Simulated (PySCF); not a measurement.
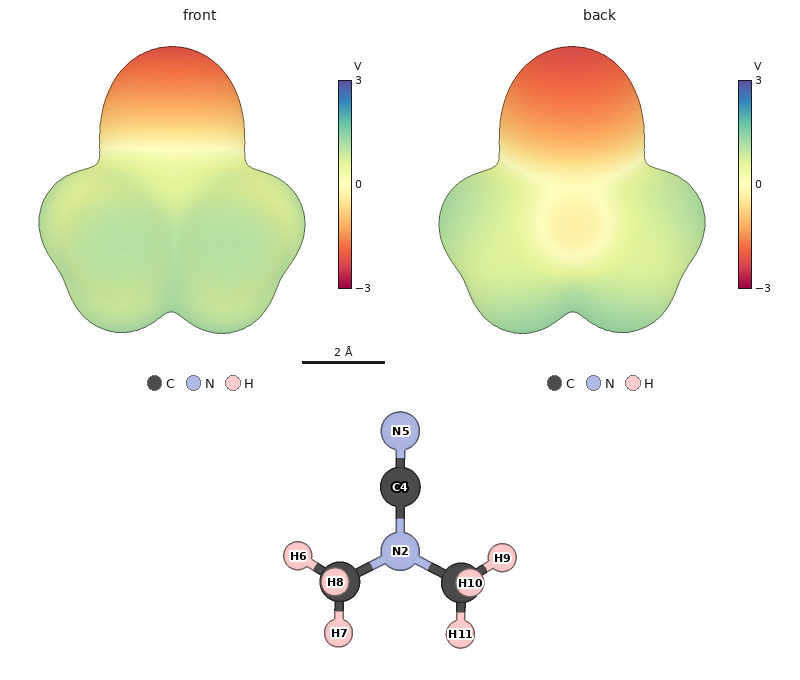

Figure 1: C$_{3}$H$_{6}$N$_{2}$ (SMILES CN(C)C#N). The molecular electrostatic potential painted on the density surface at 0.002 e/bohr³, seen from the front and from behind; red is negative and blue positive. The bare structure is drawn below in the same view.

Geometry: PBE0-D3(BJ)/def2-SVP.

Theory: PySCF 2.14.0, PBE0/def2-SVPD, SCF density, gas phase.

Input

```
{"job": {"kind": "uv", "xc": "PBE0", "basis": "def2-SVPD", "ip": true}, "charge": 0, "multiplicity": 1}
C      0.940666    -0.883371     0.244822
N      0.073219     0.275532     0.208437
C     -1.288594     0.081037    -0.244490
C      0.623511     1.477943     0.071305
N      1.102126     2.536186    -0.016669
H      1.900177    -0.612366     0.703554
H      0.473830    -1.669752     0.857575
H      1.135288    -1.292895    -0.763908
H     -1.857004     1.010658    -0.114033
H     -1.337633    -0.218298    -1.307957
H     -1.765622    -0.704630     0.361367
```

Run with:

```sh
OMP_NUM_THREADS=1 python probes_run.py task.json out
```

Question: Where is the surface potential most negative and most positive?

Answer: The most negative region (about −2.1 V, or −48 kcal/mol for a unit charge) lies over N5, the most positive (about +1.3 V, or +30 kcal/mol for a unit charge) over H7 and H11. N5 is a likely acceptor of a hydrogen bond.

Run time: the TDDFT PBE0/def2-SVPD run behind this (11 atoms in its input) needed 27 s on one thread of Arm Neoverse V2, with a peak memory of 0.57 GiB. The host was shared with other jobs, which can slow a run.
